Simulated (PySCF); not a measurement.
## NMR shielding calculation of C₂H₉ClP₂Si

System: C₂H₉ClP₂Si, SMILES CC[Si](P)(P)Cl.
Method: GIAO PBE0/pcSseg-1 NMR shielding, non-relativistic, gas phase (PySCF 2.14.0).

Some settings of this run were made unusual or wrong on purpose. The geometry comes from this level: GFN2-xTB. Figures and captions count atoms from 1; the log counts them from 0 in places.

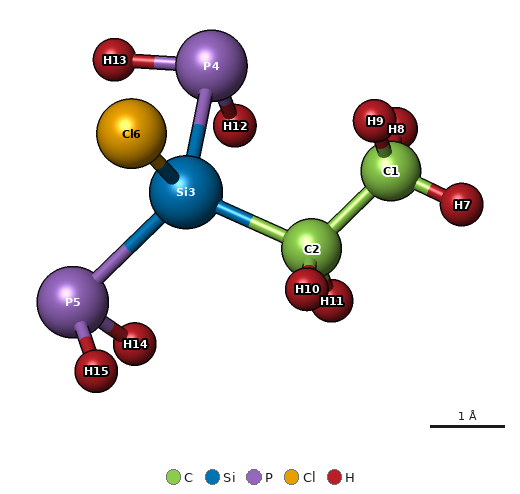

Figure 1. The structure as given in the input (ball-and-stick view, seen at a tilt; atoms are numbered from 1 in the order of the input). Bond lengths as drawn: Cl–Si 2.04 Å, C–C 1.52 Å, C–H 1.09 Å, C–Si 1.93 Å, H–P 1.38 to 1.39 Å and P–Si 2.27 to 2.28 Å.

**What the run reported**

```json
{"quantity": "outcome", "value": "converged"}
{"quantity": "total energy", "value": "−1513.359723 hartree"}
{"quantity": "HOMO", "value": "−7.46 eV"}
{"quantity": "LUMO", "value": "−0.08 eV"}
{"quantity": "dipole moment", "value": "2.63 D"}
{"quantity": "isotropic shielding, C", "value": "161.6 to 175.0 ppm"}
{"quantity": "isotropic shielding, Si", "value": "295.3 ppm"}
{"quantity": "isotropic shielding, P", "value": "568.1 to 589.3 ppm"}
{"quantity": "isotropic shielding, Cl", "value": "941.9 ppm"}
{"quantity": "isotropic shielding, H", "value": "29.9 to 30.9 ppm"}
{"quantity": "hardware", "value": "1 CPU thread, shared host"}
{"quantity": "wall time", "value": "15 s"}
{"quantity": "peak memory", "value": "0.82 GiB"}
```

Some settings of this run were drawn to be unusual or wrong; see grid = 0. It converged; results that depend on the unusual settings are not reference values.

**Input file**
```
{"job": {"kind": "nmr", "xc": "PBE0", "basis": "pcSseg-1", "pop": true, "grid": 0, "scf": {"max_cycle": 91}}, "charge": 0, "multiplicity": 1}
C     -1.958931    -0.596503    -0.437571
C     -0.894286     0.478262    -0.617904
Si     0.518479     0.314884     0.679569
P      0.882147    -1.898332     1.011026
P      2.392214     1.503371     0.170092
Cl    -0.163863     1.066155     2.451671
H     -2.728765    -0.507121    -1.201591
H     -1.516304    -1.589698    -0.510780
H     -2.429228    -0.506974     0.538345
H     -1.352988     1.463846    -0.528371
H     -0.479380     0.411117    -1.624945
H      1.467963    -2.088213    -0.231499
H      2.111246    -1.714441     1.621563
H      2.453317     1.033932    -1.132052
H      1.693965     2.637706    -0.209466
```

The first line tells a small driver script what to run in PySCF; the rest is the geometry in Å.

Run as:
```bash
OMP_NUM_THREADS=1 python <driver script> task.json out
```

**Log**
```
final grid: 14248 points
cycle   1  E = -1513.3153616827  dE =  3.143e-01  |g| = 3.986e-01  |ddm| = 3.438e+00
cycle   2  E = -1513.3038040973  dE =  1.156e-02  |g| = 4.609e-01  |ddm| = 9.364e-01
cycle   3  E = -1513.3593306305  dE = -5.553e-02  |g| = 3.576e-02  |ddm| = 5.200e-01
cycle   4  E = -1513.3596492200  dE = -3.186e-04  |g| = 1.568e-02  |ddm| = 7.338e-02
cycle   5  E = -1513.3597207828  dE = -7.156e-05  |g| = 2.726e-03  |ddm| = 2.744e-02
cycle   6  E = -1513.3597224863  dE = -1.703e-06  |g| = 1.111e-03  |ddm| = 4.651e-03
cycle   7  E = -1513.3597227966  dE = -3.103e-07  |g| = 1.445e-04  |ddm| = 1.526e-03
cycle   8  E = -1513.3597228019  dE = -5.274e-09  |g| = 6.664e-05  |ddm| = 2.839e-04
cycle   9  E = -1513.3597228032  dE = -1.312e-09  |g| = 1.693e-05  |ddm| = 1.155e-04
cycle  10  E = -1513.3597228033  dE = -7.299e-11  |g| = 3.306e-06  |ddm| = 2.033e-05
converged SCF energy = -1513.3597228033

GIAO shielding tensors (ppm)
atom      isotropic    diamagn.    paramagn.     s11        s22        s33       span
  0 C      174.963     247.563     -72.600    165.865    175.815    183.210     17.345
  1 C      161.628     254.448     -92.820    149.533    159.056    176.296     26.764
  2 Si     295.267     879.051    -583.784    279.077    299.078    307.647     28.570
  3 P      589.272     967.574    -378.302    526.891    607.431    633.494    106.603
  4 P      568.087     967.216    -399.130    508.269    581.671    614.320    106.051
  5 Cl     941.872    1149.221    -207.349    910.112    922.301    993.202     83.090
  6 H       30.323      28.604       1.719     24.814     27.431     38.723     13.909
  7 H       30.703      30.669       0.034     24.737     31.791     35.582     10.845
  8 H       30.400      29.812       0.587     25.683     29.740     35.777     10.094
  9 H       30.456      32.008      -1.552     26.462     29.406     35.500      9.038
 10 H       30.860      33.178      -2.318     26.033     30.254     36.292     10.259
 11 H       30.694      31.081      -0.386     25.839     27.805     38.440     12.601
 12 H       30.254      29.853       0.400     25.344     27.712     37.706     12.362
 13 H       30.519      31.338      -0.820     25.597     28.138     37.822     12.225
 14 H       29.935      30.686      -0.750     24.948     27.674     37.183     12.235
```

Hardware used: one thread of Arm Neoverse V2. The machine was shared with other jobs.
